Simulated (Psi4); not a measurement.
**[B2H7]−: HF/cc-pwCVTZ (density fitting, sweep point 5)**

Aim: the energy change on altering one bond length of [B2H7]− at HF/cc-pwCVTZ (density fitting, sweep point 5), from 2 runs. 

The calculation is run with Psi4 1.11.

## Step 1: The system as given

[B2H7]− has 9 atoms, charge -1, and is taken as a singlet. The coordinates come from a GFN2-xTB relaxation.

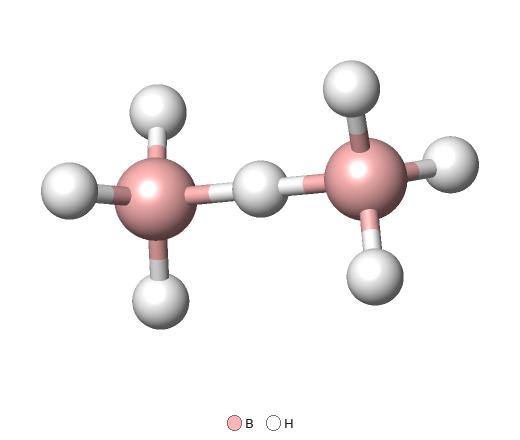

Viewed from a chosen angle; boron pink, hydrogen white.

## Step 2: The energy at HF/cc-pwCVTZ (density fitting, sweep point 5)

Contents of job.dat:

```
memory 1600 mb

molecule m {
  -1 1
  B      0.998980     0.432440    -0.745020
  H     -0.001410     0.003060     0.001110
  B     -0.997930    -0.431900     0.744300
  H      0.693930     1.535020    -1.106020
  H      1.967190     0.430160    -0.036430
  H      1.091060    -0.342710    -1.656210
  H     -1.902880    -0.657850    -0.011110
  H     -1.250220     0.453020     1.515040
  H     -0.598710    -1.421240     1.294350
  units angstrom
  symmetry c1
}

set {
  puream true
  scf_type df
}

energy("scf/cc-pwCVTZ")
```

Started as:

```bash
$ psi4 -i job.dat -o job.out -n 1
```

job.out:

```text
Psi4 1.11 release

   => Loading Basis Set <=

    Name: CC-PWCVTZ
    Role: ORBITAL
    Keyword: BASIS

         ---------------------------------------------------------
                                   SCF
                              RHF Reference
                        1 Threads,   1525 MiB Core
         ---------------------------------------------------------

  ==> Geometry <==

    Molecular point group: c1
    Full point group: C1

    Geometry (in Angstrom), charge = -1, multiplicity = 1:

       Center              X                  Y                   Z               Mass
    ------------   -----------------  -----------------  -----------------  -----------------
         B            0.998618444844     0.432254235625    -0.744772660815    11.009305360000
         H           -0.001771555156     0.002874235625     0.001357339185     1.007825032230
         B           -0.998291555156    -0.432085764375     0.744547339185    11.009305360000
         H            0.693568444844     1.534834235625    -1.105772660815     1.007825032230
         H            1.966828444844     0.429974235625    -0.036182660815     1.007825032230
         H            1.090698444844    -0.342895764375    -1.655962660815     1.007825032230
         H           -1.903241555156    -0.658035764375    -0.010862660815     1.007825032230
         H           -1.250581555156     0.452834235625     1.515287339185     1.007825032230
         H           -0.599071555156    -1.421425764375     1.294597339185     1.007825032230

  Running in c1 symmetry.

  Rotational constants: A =      2.09750  B =      0.28678  C =      0.28676 [cm^-1]
  Rotational constants: A =  62881.45191  B =   8597.45326  C =   8596.94655 [MHz]
  Nuclear repulsion =   31.711539736682294

  Charge       = -1
  Multiplicity = 1
  Electrons    = 18
  Nalpha       = 9
  Nbeta        = 9

  ==> Algorithm <==

  SCF Algorithm Type is DF.
  DIIS enabled.
  MOM disabled.
  Fractional occupation disabled.
  Guess Type is SAD.
  Energy threshold   = 1.00e-06
  Density threshold  = 1.00e-06
  Integral threshold = 1.00e-12

  ==> Primary Basis <==

  Basis Set: CC-PWCVTZ
    Blend: CC-PWCVTZ
    Number of shells: 72
    Number of basis functions: 184
    Number of Cartesian functions: 203
    Spherical Harmonics?: true
    Max angular momentum: 3

   => Loading Basis Set <=

    Name: (CC-PWCVTZ AUX)
    Role: JKFIT
    Keyword: DF_BASIS_SCF

  ==> Integral Setup <==

  DFHelper Memory: AOs need 0.097 GiB; user supplied 1.118 GiB.
  SCF_SUBTYPE=INCORE selected. In-core MEM_DF algorithm will be used.
  Using in-core AOs.

  ==> MemDFJK: Density-Fitted J/K Matrices <==

    J tasked:                   Yes
    K tasked:                   Yes
    wK tasked:                   No
    Memory [MiB]:              1144
    Algorithm:                 Core
    Schwarz Cutoff:           1E-12
    Mask sparsity (%):       4.6609
    Fitting Condition:        1E-10

   => Auxiliary Basis Set <=

  Basis Set: (CC-PWCVTZ AUX)
    Blend: CC-PVTZ-JKFIT
    Number of shells: 120
    Number of basis functions: 368
    Number of Cartesian functions: 437
    Spherical Harmonics?: true
    Max angular momentum: 4

  Minimum eigenvalue in the overlap matrix is 3.8843299615E-04.
  Reciprocal condition number of the overlap matrix is 5.1055604224E-05.
    Using symmetric orthogonalization.

  ==> Pre-Iterations <==

  SCF Guess: Superposition of Atomic Densities via on-the-fly atomic UHF (no occupation information).

   -------------------------
    Irrep   Nso     Nmo
   -------------------------
     A        184     184
   -------------------------
    Total     184     184
   -------------------------

  ==> Iterations <==

                           Total Energy        Delta E     RMS |[F,P]|

   @DF-RHF iter SAD:   -52.37967314810422   -5.23797e+01   0.00000e+00
   @DF-RHF iter   1:   -53.34804520280029   -9.68372e-01   1.61801e-03 DIIS/ADIIS
   @DF-RHF iter   2:   -53.41665765610809   -6.86125e-02   4.60188e-04 DIIS/ADIIS
   @DF-RHF iter   3:   -53.42202321404143   -5.36556e-03   1.11340e-04 DIIS/ADIIS
   @DF-RHF iter   4:   -53.42270647491976   -6.83261e-04   1.38671e-05 DIIS
   @DF-RHF iter   5:   -53.42271773594784   -1.12610e-05   2.47259e-06 DIIS
   @DF-RHF iter   6:   -53.42271805853534   -3.22587e-07   4.07790e-07 DIIS
  Energy and wave function converged.

  ==> Post-Iterations <==

    Orbital Energies [Eh]
    ---------------------

    Doubly Occupied:

       1A     -7.367675     2A     -7.367248     3A     -0.563823
       4A     -0.474157     5A     -0.272617     6A     -0.272558
       7A     -0.272429     8A     -0.252811     9A     -0.252739

    Virtual:

      10A      0.306647    11A      0.332179    12A      0.374410
      13A      0.381268    14A      0.381343    15A      0.401366
      16A      0.401528    17A      0.413825    18A      0.457402
      19A      0.457423    20A      0.474838    21A      0.474856
      22A      0.496381    23A      0.616187    24A      0.656165
      25A      0.656189    26A      0.713710    27A      0.754084
      28A      0.754121    29A      0.768142    30A      0.768216
      31A      0.768336    32A      0.881743    33A      0.888200
      34A      0.888301    35A      0.889833    36A      0.968225
      37A      1.006409    38A      1.006469    39A      1.020187
      40A      1.152447    41A      1.152564    42A      1.170409
      43A      1.193368    44A      1.195190    45A      1.281783
      46A      1.282077    47A      1.293762    48A      1.294419
      49A      1.323864    50A      1.386808    51A      1.386855
      52A      1.538605    53A      1.603043    54A      1.603164
      55A      1.690246    56A      1.690579    57A      1.743005
      58A      1.743288    59A      1.743978    60A      1.754561
      61A      1.754787    62A      1.771612    63A      1.884075
      64A      1.884271    65A      1.898547    66A      1.902655
      67A      1.902935    68A      2.054936    69A      2.164744
      70A      2.183331    71A      2.244931    72A      2.315021
      73A      2.315130    74A      2.388088    75A      2.388180
      76A      2.448998    77A      2.465720    78A      2.466191
      79A      2.503104    80A      2.503229    81A      2.515231
      82A      2.516005    83A      2.566913    84A      2.581246
      85A      2.746646    86A      2.839448    87A      2.839693
      88A      3.031357    89A      3.031575    90A      3.046694
      91A      3.059437    92A      3.089341    93A      3.089501
      94A      3.381472    95A      3.382041    96A      3.392309
      97A      3.407350    98A      3.461651    99A      3.461851
     100A      3.567967   101A      3.751447   102A      3.752049
     103A      3.779066   104A      3.795314   105A      3.795418
     106A      3.842217   107A      3.842435   108A      3.875719
     109A      3.917229   110A      3.918162   111A      4.248358
     112A      4.249889   113A      4.281275   114A      4.283722
     115A      4.302620   116A      4.304543   117A      4.436849
     118A      4.438363   119A      4.451543   120A      4.451806
     121A      4.481435   122A      4.528045   123A      4.528365
     124A      4.537153   125A      4.537652   126A      4.560162
     127A      4.617014   128A      4.617072   129A      4.714002
     130A      4.714581   131A      4.724043   132A      4.724574
     133A      4.782630   134A      4.827996   135A      4.859666
     136A      4.859920   137A      4.996277   138A      4.997673
     139A      5.016011   140A      5.083970   141A      5.085690
     142A      5.192509   143A      5.232013   144A      5.334656
     145A      5.334764   146A      5.344982   147A      5.345291
     148A      5.379271   149A      5.380046   150A      5.471476
     151A      5.501614   152A      5.502309   153A      5.561535
     154A      5.577655   155A      5.712615   156A      5.712869
     157A      5.796611   158A      6.032538   159A      7.892603
     160A      8.515745   161A      8.517720   162A      8.518035
     163A      8.529854   164A      8.530124   165A      9.717135
     166A      9.717671   167A      9.817544   168A      9.817838
     169A      9.856457   170A      9.966062   171A     10.365663
     172A     10.365927   173A     10.460573   174A     10.460838
     175A     10.495322   176A     10.534896   177A     34.152373
     178A     34.369958   179A     34.387136   180A     34.387287
     181A     34.400028   182A     34.400213   183A     46.566136
     184A     46.735684

    Final Occupation by Irrep:
              A
    DOCC [     9 ]
    NA   [     9 ]
    NB   [     9 ]

  @DF-RHF Final Energy:   -53.42271805853534

   => Energetics <=

    Nuclear Repulsion Energy =             31.7115397366822940
    One-Electron Energy =                -136.0763916376822635
    Two-Electron Energy =                  50.9421338424646279
    Total Energy =                        -53.4227180585353381

Computation Completed

Properties will be evaluated at   0.000000,   0.000000,   0.000000 [a0]

Properties computed using the SCF density matrix

 Multipole Moments:

 ------------------------------------------------------------------------------------
     Multipole            Electronic (a.u.)      Nuclear  (a.u.)        Total (a.u.)
 ------------------------------------------------------------------------------------

 L = 1.  Multiply by 2.5417464519 to convert [e a0] to [Debye]
 Dipole X            :          0.0092121           -0.0036593            0.0055527
 Dipole Y            :          0.0050446           -0.0018859            0.0031587
 Dipole Z            :         -0.0066714            0.0025223           -0.0041491
 Magnitude           :                                                    0.0076174

 ------------------------------------------------------------------------------------

	total time  =          1 seconds =       0.02 minutes

    Psi4 run time: 0:00:00.96
```

It took 1.7 s on 1 thread of Intel Xeon 6975P-C (Granite Rapids), shared host; peak memory 0.3 GiB.

[end of part 1 of 2]
